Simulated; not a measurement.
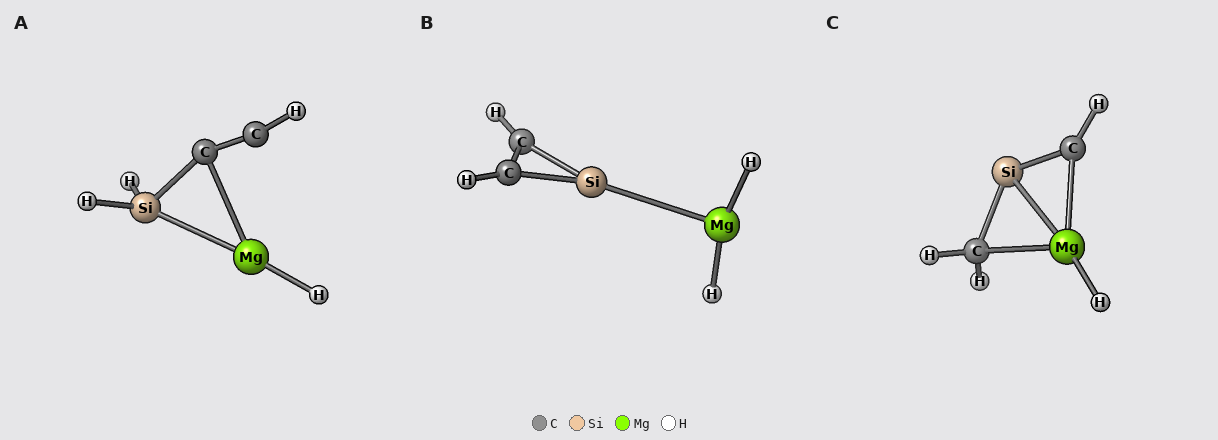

3 stationary structures of one formula. Geometries: PBE-D4/def2-SVP. Electronic energies: PBE-D4/def2-SVP, without zero-point energy. No frequency run is at hand to confirm each as a minimum. Each is one conformer, not always the lowest.

### Which structure is the most stable?

A is lowest (Cs); C lies 19.7 kcal/mol above it (Cs), B lies 24.9 kcal/mol above it (C2v).

Timing: 3 timed runs behind this (inputs of 8 atoms) needed 21 to 30 s of wall time each, on 2 threads of Arm Neoverse V1. The hosts were shared, and the program was a development build.
